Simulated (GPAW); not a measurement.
# A Rh chain with a Cl atom on top of one atom: converging a transmission, part 2 of 5

Wanted: a convergence study of zero-bias transport through a Rh chain with a Cl atom on top of one atom, with run times.

GPAW 26.7.0; GPAW LCAO, PAW setups; Landauer transmission from Green's functions with principal layers (ASE), zero bias.

So far, conductance (G₀): step 2 (base settings) 3.16; step 3 (another cell) 3.15.

### Step 4. Varying the width of the vacuum box, box 6 Å

The cell differs from the one that the last finished run ended in (a 5.000 → 6.000 Å, b 5.000 → 6.000 Å).

Input file run.py:

```python
import json
import numpy as np
from ase import Atoms
from ase.transport.calculators import TransportCalculator
from gpaw import GPAW, FermiDirac
from gpaw.lcao.tools import get_lcao_hamiltonian
from scipy.linalg import eigh

# The junction with lead layers at both ends, along the third cell vector
device = Atoms(
    ['Rh', 'Rh', 'Rh', 'Rh', 'Rh', 'Rh', 'Rh', 'Rh', 'Cl', 'Rh', 'Rh', 'Rh', 'Rh', 'Rh', 'Rh', 'Rh'],
    positions=[
        [3.00000, 3.00000, 1.15000],
        [3.00000, 3.00000, 3.45000],
        [3.00000, 3.00000, 5.75000],
        [3.00000, 3.00000, 8.05000],
        [3.00000, 3.00000, 10.35000],
        [3.00000, 3.00000, 12.65000],
        [3.00000, 3.00000, 14.95000],
        [3.00000, 3.00000, 17.25000],
        [4.94080, 3.00000, 17.25000],
        [3.00000, 3.00000, 19.55000],
        [3.00000, 3.00000, 21.85000],
        [3.00000, 3.00000, 24.15000],
        [3.00000, 3.00000, 26.45000],
        [3.00000, 3.00000, 28.75000],
        [3.00000, 3.00000, 31.05000],
        [3.00000, 3.00000, 33.35000]],
    cell=[[6.0, 0.0, 0.0], [0.0, 6.0, 0.0], [0.0, 0.0, 34.5]],
    pbc=True)

# One principal layer of the lead: the first 5 atoms of the device
lead = Atoms(
    ['Rh', 'Rh', 'Rh', 'Rh', 'Rh'],
    positions=[
        [3.00000, 3.00000, 1.15000],
        [3.00000, 3.00000, 3.45000],
        [3.00000, 3.00000, 5.75000],
        [3.00000, 3.00000, 8.05000],
        [3.00000, 3.00000, 10.35000]],
    cell=[[6.0, 0.0, 0.0], [0.0, 6.0, 0.0], [0.0, 0.0, 11.5]],
    pbc=True)

settings = dict(mode='lcao', basis='dzp', xc='PBE', h=0.2,
                occupations=FermiDirac(0.1), maxiter=250,
                mixer=dict(beta=0.1, nmaxold=8, weight=100.0),
                convergence=dict(density=0.0001))
energies = np.arange(-3, 3 + 1e-9, 0.075)
eta = 0.0001
n1, n2 = 1, 1
# k and -k transmit alike, so half of the mesh across the current serves
mesh = [(i, j) for i in range(n1) for j in range(n2) if (i, j) <= (-i % n1, -j % n2)]
weights = np.array([1 if (i, j) == (-i % n1, -j % n2) else 2 for i, j in mesh]) / (n1 * n2)


def ground_state(atoms, size, txt):
    atoms.calc = GPAW(kpts={'size': size, 'gamma': True}, symmetry={'tolerance': 1e-3}, txt=txt, **settings)
    atoms.get_potential_energy()
    return atoms.calc.get_fermi_level()


def blocks(atoms, fermi, points, nz, cells):
    """H - E_F S and S between cell 0 and the cells above it, at each point across the current."""
    kz = np.arange(nz) / nz
    calc = atoms.calc.fixed_density(kpts=[(*k, z) for k in points for z in kz], symmetry='off', txt=None)
    H, S = get_lcao_hamiltonian(calc)
    H = (H - fermi * S).reshape(len(H), len(points), nz, *S.shape[1:])
    S = S.reshape(H.shape[1:])
    phases = [np.exp(-2j * np.pi * kz * R) / nz for R in cells]
    return [(np.einsum('skzij,z->ksij', H, p), np.einsum('kzij,z->kij', S, p)) for p in phases]


def pair(a, b):
    return np.block([[a, b], [b.T.conj(), a]])


def count_channels(h, s, cells, nk=240):
    """Half the number of times that the lead's bands cross each energy, unfolded to its shortest repeat."""
    b = len(h) // cells
    bands = []
    for k in (np.arange(nk + 1) + 0.5) / nk:
        hk, sk = h[:b, :b].copy(), s[:b, :b].copy()
        for R in range(1, cells):
            phase, block = np.exp(2j * np.pi * k * R), slice(R * b, (R + 1) * b)
            hk += h[:b, block] * phase + (h[:b, block] * phase).T.conj()
            sk += s[:b, block] * phase + (s[:b, block] * phase).T.conj()
        bands.append(eigh(hk, sk, eigvals_only=True))
    below = np.array(bands)[:, :, None] < energies
    return (below[1:] != below[:-1]).sum((0, 1)) / 2


fermi_lead = ground_state(lead, (1, 1, 10), 'lead.txt')
fermi_device = ground_state(device, (1, 1, 3), 'device.txt')
T, channels, eigen, tail, misfit, shifts = [], [], [], 0.0, 0.0, []
for first in range(0, len(mesh), 434):
    points = [(i / n1, j / n2) for i, j in mesh[first:first + 434]]
    (H0k, S0k), (H1k, S1k), (H2k, _) = blocks(lead, fermi_lead, points, 5, range(3))
    [(Hk, Sk)] = blocks(device, fermi_device, points, 2, [0])
    tail = max(tail, abs(H2k).max())
    for H0, S0, H1, S1, H, S in zip(H0k, S0k, H1k, S1k, Hk, Sk):
        n = len(S0)
        # Shift the lead onto the potential of the device's first layer
        shift = ((H[:, 0, 0] - H0[:, 0, 0]) / S0[0, 0]).real.mean()
        shifts.append(shift)
        misfit = max(misfit, abs(H[:, :n, :n] - H0 - shift * S0).max())
        Tk, Ck, Ek = [], [], []
        for s in range(len(H)):
            t = s % len(H0)  # a lead without moments serves both spins
            h1, s1 = pair(H0[t] + shift * S0, H1[t] + shift * S1), pair(S0, S1)
            leads = dict(h1=h1, s1=s1, energies=energies, eta=eta, eta1=eta, eta2=eta)
            calc = TransportCalculator(h=H[s], s=S, eigenchannels=0, **leads)
            Tk.append(calc.get_transmission())
            Ck.append(count_channels(h1, s1, 10))
        T.append(Tk)
        channels.append(Ck)
        eigen.append(Ek)
T, channels = np.array(T), np.array(channels)
mean, open_channels = np.einsum('kse,k->se', T, weights), np.einsum('kse,k->se', channels, weights)

print(f'basis functions: device {len(S)}, principal layer {n}')
print(f'Fermi level: lead {fermi_lead:.4f} eV, device {fermi_device:.4f} eV; lead shifted by {np.mean(shifts):.4f} eV')
print(f'largest coupling past the next layer {tail:.2e} eV, largest misfit of the first layer {misfit:.3f} eV')
print('  E-E_F (eV)   ' + 'T (one spin)  channels')
for e, t, c in zip(energies, mean.T, open_channels.T):
    print(f'{e:10.3f}  ', *[f'{x:11.4e}' for x in t], *[f'{x:9.4f}' for x in c])

kT = 8.617333e-5 * 300
fine = np.linspace(energies[0], energies[-1], 4001)
both = np.exp(np.interp(fine, energies, np.log(np.maximum(mean.sum(0) * 2 / len(mean), 1e-30))))
fermi = lambda mu: 1 / (1 + np.exp(np.clip((fine - mu) / kT, -200, 200)))
slope = fermi(0) * (1 - fermi(0)) / kT
G = np.trapezoid(both * slope, fine) / 2
seebeck = -np.trapezoid(both * slope * fine, fine) / (2 * G * 300) * 1e6
print(f'conductance at 300 K: {G:.5g} G0 a cell; thermopower {seebeck:.4g} uV/K')
bias = [0.1, 0.2, 0.5, 1.0, 1.5, 2.0]
current = [38.74 * np.trapezoid(both * (fermi(V / 2) - fermi(-V / 2)), fine) for V in bias]
for V, I in zip(bias, current):
    print(f'current from the zero-bias T(E) at {V} V: {I:.5g} uA')
zero = abs(energies).argmin()
json.dump(dict(energies=energies.tolist(), T=mean.tolist(), channels=open_channels.tolist(), G=G, seebeck=seebeck,
               bias=bias, current=current, tail=tail, misfit=misfit, shift=np.mean(shifts), n_device=len(S), n_lead=n,
               fermi=[fermi_lead, fermi_device], energy=device.get_potential_energy(),
               moments=device.get_magnetic_moments().tolist(), mesh=mesh, weights=weights.tolist(),
               T_k=T[:, :, zero].tolist(), eigen=np.array(eigen[0]).tolist()), open('result.json', 'w'))
```

Command:

```bash
> OMP_NUM_THREADS=1 OPENBLAS_NUM_THREADS=2 python run.py
```

What it wrote:

```text
basis functions: device 418, principal layer 135
Fermi level: lead -2.3877 eV, device -2.2316 eV; lead shifted by 0.0010 eV
largest coupling past the next layer 2.07e-04 eV, largest misfit of the first layer 0.037 eV
  E-E_F (eV)   T (one spin)  [channel counts left out]
    -3.000    2.0126e+00
    -2.925    2.0069e+00
    -2.850    2.0016e+00
    -2.775    1.9960e+00
    -2.700    1.9895e+00
    -2.625    1.9822e+00
    -2.550    1.9753e+00
    -2.475    1.9712e+00
    -2.400    1.9727e+00
    -2.325    1.9841e+00
    -2.250    2.0110e+00
    -2.175    2.0603e+00
    -2.100    2.1389e+00
    -2.025    2.2494e+00
    -1.950    2.3851e+00
    -1.875    2.5290e+00
[...]
2.475    9.6435e-01
     2.550    9.5876e-01
     2.625    9.5380e-01
     2.700    9.4939e-01
     2.775    9.4544e-01
     2.850    9.4189e-01
     2.925    9.3867e-01
     3.000    9.3573e-01
conductance at 300 K: 3.1623 G0 a cell; thermopower 12.23 uV/K
current from the zero-bias T(E) at 0.1 V: 24.781 uA
current from the zero-bias T(E) at 0.2 V: 50.734 uA
current from the zero-bias T(E) at 0.5 V: 133.91 uA
current from the zero-bias T(E) at 1.0 V: 275.87 uA
current from the zero-bias T(E) at 1.5 V: 410.23 uA
current from the zero-bias T(E) at 2.0 V: 529.54 uA
```

Wall time 7.9 min (2 threads of Intel Xeon Platinum 8259CL at 2.50GHz (Skylake/Cascade Lake), shared host); peak memory 1.1 GiB.

This step gave:

* conductance: 3.162 G₀
* largest coupling past the next principal layer: 2.07e-4 eV
* largest misfit of the first principal layer: 0.03690 eV
* shift that aligns the lead: 0.001006 eV
* transmission at the Fermi level (one spin): 2.978

One spin. The transmission, zone mean by energy, zero at the Fermi level:

| energy (eV) | transmission, zone mean |
| --- | --- |
| -3.0000 | 2.01 |
| -2.7750 | 2.00 |
| -2.4750 | 1.97 |
| -2.2500 | 2.01 |
| -2.0250 | 2.25 |
| -1.7250 | 2.77 |
| -1.5000 | 2.93 |
| -1.2750 | 2.97 |
| -1.0500 | 4.09 |
| -0.9750 | 3.55 |
| -0.7500 | 3.87 |
| -0.5250 | 4.34 |
| -0.4500 | 4.47 |
| -0.2250 | 4.42 |
| 0.0000 | 2.98 |
| 0.2250 | 2.93 |
| 0.5250 | 2.88 |
| 0.7500 | 2.79 |
| 0.9750 | 2.07 |
| 1.2750 | 0.106 |
| 1.5000 | 0.0351 |
| 1.7250 | 0.709 |
| 2.0250 | 0.999 |
| 2.2500 | 0.985 |
| 2.4750 | 0.964 |
| 2.7750 | 0.945 |
| 3.0000 | 0.936 |

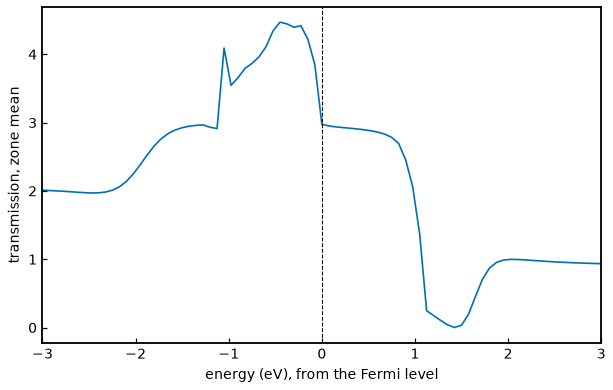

Transmission, zone mean, plotted against energy.

Not self-consistent under bias; the bias window is split evenly. Current through one cell, from the zero-bias transmission against bias:

| bias (V) | current through one cell, from the zero-bias transmission (mA) |
| --- | --- |
| 0.100 | 0.0248 |
| 0.200 | 0.0507 |
| 0.500 | 0.134 |
| 1.000 | 0.276 |
| 1.500 | 0.410 |
| 2.000 | 0.530 |

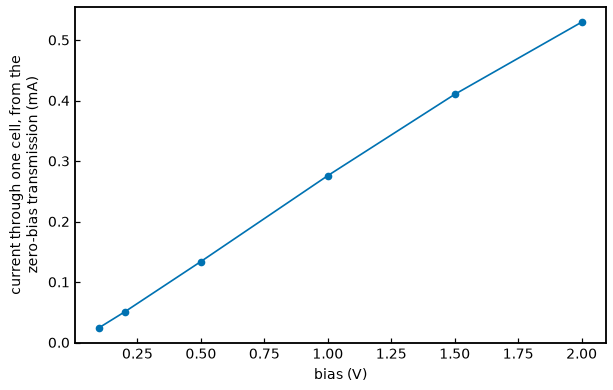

Current through one cell, from the zero-bias transmission, plotted against bias.

The conductance equals that of the base run to 0.2 %.

### Step 5. Varying the width of the vacuum box, box 7.5 × 7.5 Å

The cell differs from the one that the last finished run ended in (a 6.000 → 7.500 Å, b 6.000 → 7.500 Å).

Edit run.py of step 4 so:

```diff
@@ -12,19 +12,19 @@
     positions=[
-        [3.00000, 3.00000, 1.15000],
-        [3.00000, 3.00000, 3.45000],
-        [3.00000, 3.00000, 5.75000],
-        [3.00000, 3.00000, 8.05000],
-        [3.00000, 3.00000, 10.35000],
-        [3.00000, 3.00000, 12.65000],
-        [3.00000, 3.00000, 14.95000],
-        [3.00000, 3.00000, 17.25000],
-        [4.94080, 3.00000, 17.25000],
-        [3.00000, 3.00000, 19.55000],
-        [3.00000, 3.00000, 21.85000],
-        [3.00000, 3.00000, 24.15000],
-        [3.00000, 3.00000, 26.45000],
-        [3.00000, 3.00000, 28.75000],
-        [3.00000, 3.00000, 31.05000],
-        [3.00000, 3.00000, 33.35000]],
-    cell=[[6.0, 0.0, 0.0], [0.0, 6.0, 0.0], [0.0, 0.0, 34.5]],
+        [3.75000, 3.75000, 1.15000],
+        [3.75000, 3.75000, 3.45000],
+        [3.75000, 3.75000, 5.75000],
+        [3.75000, 3.75000, 8.05000],
+        [3.75000, 3.75000, 10.35000],
+        [3.75000, 3.75000, 12.65000],
+        [3.75000, 3.75000, 14.95000],
+        [3.75000, 3.75000, 17.25000],
+        [5.69080, 3.75000, 17.25000],
+        [3.75000, 3.75000, 19.55000],
+        [3.75000, 3.75000, 21.85000],
+        [3.75000, 3.75000, 24.15000],
+        [3.75000, 3.75000, 26.45000],
+        [3.75000, 3.75000, 28.75000],
+        [3.75000, 3.75000, 31.05000],
+        [3.75000, 3.75000, 33.35000]],
+    cell=[[7.5, 0.0, 0.0], [0.0, 7.5, 0.0], [0.0, 0.0, 34.5]],
     pbc=True)
@@ -35,8 +35,8 @@
     positions=[
-        [3.00000, 3.00000, 1.15000],
-        [3.00000, 3.00000, 3.45000],
-        [3.00000, 3.00000, 5.75000],
-        [3.00000, 3.00000, 8.05000],
-        [3.00000, 3.00000, 10.35000]],
-    cell=[[6.0, 0.0, 0.0], [0.0, 6.0, 0.0], [0.0, 0.0, 11.5]],
+        [3.75000, 3.75000, 1.15000],
+        [3.75000, 3.75000, 3.45000],
+        [3.75000, 3.75000, 5.75000],
+        [3.75000, 3.75000, 8.05000],
+        [3.75000, 3.75000, 10.35000]],
+    cell=[[7.5, 0.0, 0.0], [0.0, 7.5, 0.0], [0.0, 0.0, 11.5]],
     pbc=True)
```

What it wrote:

```text
basis functions: device 418, principal layer 135
Fermi level: lead -3.2253 eV, device -3.1212 eV; lead shifted by 0.0010 eV
largest coupling past the next layer 2.07e-04 eV, largest misfit of the first layer 0.043 eV
  E-E_F (eV)   T (one spin)  [channel counts left out]
    -3.000    2.0056e+00
    -2.925    2.0027e+00
    -2.850    2.0000e+00
[...]
2.925    9.5624e-01
     3.000    9.5083e-01
conductance at 300 K: 3.1622 G0 a cell; thermopower 10.16 uV/K
current from the zero-bias T(E) at 0.1 V: 24.729 uA
current from the zero-bias T(E) at 0.2 V: 50.443 uA
current from the zero-bias T(E) at 0.5 V: 132.48 uA
current from the zero-bias T(E) at 1.0 V: 272.37 uA
current from the zero-bias T(E) at 1.5 V: 404.39 uA
current from the zero-bias T(E) at 2.0 V: 519.01 uA
```

Elapsed: 6 min, on 2 threads; peak memory 1.2 GiB.

The conductance equals that of the base run to 0.2 %.

### Step 6. Varying the width of the vacuum box, box 11 × 11 Å

The cell differs from the one that the last finished run ended in (a 7.500 → 11.000 Å, b 7.500 → 11.000 Å).

Edit run.py of step 5 so:

```diff
@@ -12,19 +12,19 @@
     positions=[
-        [3.75000, 3.75000, 1.15000],
-        [3.75000, 3.75000, 3.45000],
-        [3.75000, 3.75000, 5.75000],
-        [3.75000, 3.75000, 8.05000],
-        [3.75000, 3.75000, 10.35000],
-        [3.75000, 3.75000, 12.65000],
-        [3.75000, 3.75000, 14.95000],
-        [3.75000, 3.75000, 17.25000],
-        [5.69080, 3.75000, 17.25000],
-        [3.75000, 3.75000, 19.55000],
-        [3.75000, 3.75000, 21.85000],
-        [3.75000, 3.75000, 24.15000],
-        [3.75000, 3.75000, 26.45000],
-        [3.75000, 3.75000, 28.75000],
-        [3.75000, 3.75000, 31.05000],
-        [3.75000, 3.75000, 33.35000]],
-    cell=[[7.5, 0.0, 0.0], [0.0, 7.5, 0.0], [0.0, 0.0, 34.5]],
+        [5.50000, 5.50000, 1.15000],
+        [5.50000, 5.50000, 3.45000],
+        [5.50000, 5.50000, 5.75000],
+        [5.50000, 5.50000, 8.05000],
+        [5.50000, 5.50000, 10.35000],
+        [5.50000, 5.50000, 12.65000],
+        [5.50000, 5.50000, 14.95000],
+        [5.50000, 5.50000, 17.25000],
+        [7.44080, 5.50000, 17.25000],
+        [5.50000, 5.50000, 19.55000],
+        [5.50000, 5.50000, 21.85000],
+        [5.50000, 5.50000, 24.15000],
+        [5.50000, 5.50000, 26.45000],
+        [5.50000, 5.50000, 28.75000],
+        [5.50000, 5.50000, 31.05000],
+        [5.50000, 5.50000, 33.35000]],
+    cell=[[11.0, 0.0, 0.0], [0.0, 11.0, 0.0], [0.0, 0.0, 34.5]],
     pbc=True)
@@ -35,8 +35,8 @@
     positions=[
-        [3.75000, 3.75000, 1.15000],
-        [3.75000, 3.75000, 3.45000],
-        [3.75000, 3.75000, 5.75000],
-        [3.75000, 3.75000, 8.05000],
-        [3.75000, 3.75000, 10.35000]],
-    cell=[[7.5, 0.0, 0.0], [0.0, 7.5, 0.0], [0.0, 0.0, 11.5]],
+        [5.50000, 5.50000, 1.15000],
+        [5.50000, 5.50000, 3.45000],
+        [5.50000, 5.50000, 5.75000],
+        [5.50000, 5.50000, 8.05000],
+        [5.50000, 5.50000, 10.35000]],
+    cell=[[11.0, 0.0, 0.0], [0.0, 11.0, 0.0], [0.0, 0.0, 11.5]],
     pbc=True)
```

What it wrote:

```text
basis functions: device 418, principal layer 135
Fermi level: lead -4.1324 eV, device -4.0821 eV; lead shifted by 0.0008 eV
largest coupling past the next layer 2.07e-04 eV, largest misfit of the first layer 0.044 eV
  E-E_F (eV)   T (one spin)  [channel counts left out]
    -3.000    2.0018e+00
    -2.925    1.9991e+00
    -2.850    1.9968e+00
[...]
2.925    1.3272e+00
     3.000    1.5412e+00
conductance at 300 K: 3.1627 G0 a cell; thermopower 9.863 uV/K
current from the zero-bias T(E) at 0.1 V: 24.728 uA
current from the zero-bias T(E) at 0.2 V: 50.425 uA
current from the zero-bias T(E) at 0.5 V: 132.38 uA
current from the zero-bias T(E) at 1.0 V: 271.58 uA
current from the zero-bias T(E) at 1.5 V: 402.66 uA
current from the zero-bias T(E) at 2.0 V: 516.53 uA
```

It took 5.5 min on 2 threads; peak memory 1.9 GiB.

The conductance equals that of the base run to 0.2 %.

### Step 7. Width of the vacuum box, box 13 × 13 Å

The cell differs from the one that the last finished run ended in (a 11.000 → 13.000 Å, b 11.000 → 13.000 Å).

Edit run.py of step 6 so:

```diff
@@ -12,19 +12,19 @@
     positions=[
-        [5.50000, 5.50000, 1.15000],
-        [5.50000, 5.50000, 3.45000],
-        [5.50000, 5.50000, 5.75000],
-        [5.50000, 5.50000, 8.05000],
-        [5.50000, 5.50000, 10.35000],
-        [5.50000, 5.50000, 12.65000],
-        [5.50000, 5.50000, 14.95000],
-        [5.50000, 5.50000, 17.25000],
-        [7.44080, 5.50000, 17.25000],
-        [5.50000, 5.50000, 19.55000],
-        [5.50000, 5.50000, 21.85000],
-        [5.50000, 5.50000, 24.15000],
-        [5.50000, 5.50000, 26.45000],
-        [5.50000, 5.50000, 28.75000],
-        [5.50000, 5.50000, 31.05000],
-        [5.50000, 5.50000, 33.35000]],
-    cell=[[11.0, 0.0, 0.0], [0.0, 11.0, 0.0], [0.0, 0.0, 34.5]],
+        [6.50000, 6.50000, 1.15000],
+        [6.50000, 6.50000, 3.45000],
+        [6.50000, 6.50000, 5.75000],
+        [6.50000, 6.50000, 8.05000],
+        [6.50000, 6.50000, 10.35000],
+        [6.50000, 6.50000, 12.65000],
+        [6.50000, 6.50000, 14.95000],
+        [6.50000, 6.50000, 17.25000],
+        [8.44080, 6.50000, 17.25000],
+        [6.50000, 6.50000, 19.55000],
+        [6.50000, 6.50000, 21.85000],
+        [6.50000, 6.50000, 24.15000],
+        [6.50000, 6.50000, 26.45000],
+        [6.50000, 6.50000, 28.75000],
+        [6.50000, 6.50000, 31.05000],
+        [6.50000, 6.50000, 33.35000]],
+    cell=[[13.0, 0.0, 0.0], [0.0, 13.0, 0.0], [0.0, 0.0, 34.5]],
     pbc=True)
@@ -35,8 +35,8 @@
     positions=[
-        [5.50000, 5.50000, 1.15000],
-        [5.50000, 5.50000, 3.45000],
-        [5.50000, 5.50000, 5.75000],
-        [5.50000, 5.50000, 8.05000],
-        [5.50000, 5.50000, 10.35000]],
-    cell=[[11.0, 0.0, 0.0], [0.0, 11.0, 0.0], [0.0, 0.0, 11.5]],
+        [6.50000, 6.50000, 1.15000],
+        [6.50000, 6.50000, 3.45000],
+        [6.50000, 6.50000, 5.75000],
+        [6.50000, 6.50000, 8.05000],
+        [6.50000, 6.50000, 10.35000]],
+    cell=[[13.0, 0.0, 0.0], [0.0, 13.0, 0.0], [0.0, 0.0, 11.5]],
     pbc=True)
```

What it wrote:

```text
basis functions: device 418, principal layer 135
Fermi level: lead -4.3730 eV, device -4.3359 eV; lead shifted by 0.0010 eV
largest coupling past the next layer 2.07e-04 eV, largest misfit of the first layer 0.044 eV
  E-E_F (eV)   T (one spin)  [channel counts left out]
    -3.000    2.0015e+00
    -2.925    1.9988e+00
    -2.850    1.9965e+00
[...]
2.925    1.3569e+00
     3.000    1.5520e+00
conductance at 300 K: 3.1638 G0 a cell; thermopower 9.9 uV/K
current from the zero-bias T(E) at 0.1 V: 24.738 uA
current from the zero-bias T(E) at 0.2 V: 50.445 uA
current from the zero-bias T(E) at 0.5 V: 132.42 uA
current from the zero-bias T(E) at 1.0 V: 271.61 uA
current from the zero-bias T(E) at 1.5 V: 402.68 uA
current from the zero-bias T(E) at 2.0 V: 516.55 uA
```

Run time: 5.9 min. Hardware: 2 threads; peak memory 2.2 GiB.

The conductance equals that of the base run to 0.2 %.

### Step 8. Convergence in the width of the vacuum box

The runs and the base run on one axis.

This step: convergence of the conductance (GPAW 26.7.0).

Conductance against width of the vacuum box:

| width of the vacuum box (Å) | conductance (G₀) |
| --- | --- |
| 5.00 | 3.15 |
| 6.00 | 3.16 |
| 7.50 | 3.16 |
| 9.00 | 3.16 |
| 11.00 | 3.16 |
| 13.00 | 3.16 |

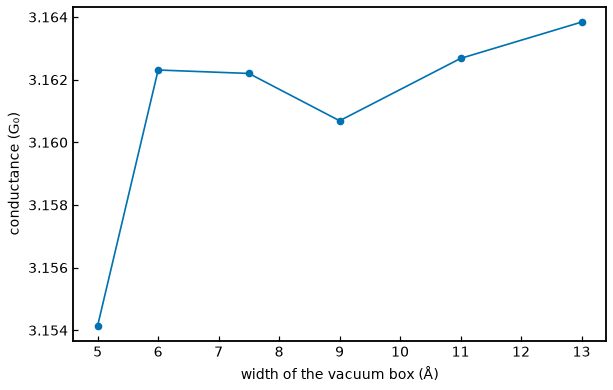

Conductance against width of the vacuum box.

[end of part 2 of 5]

[Logs are printed without paths, hosts, clocks, repeated set-up lines and the standing remarks that a program may print on its own settings, such as how far it seeks lower states.]

[Hosts, paths, dates, database ids (printed as entryN), source tags and the programs' standing remarks are cut or masked in the printed files.]
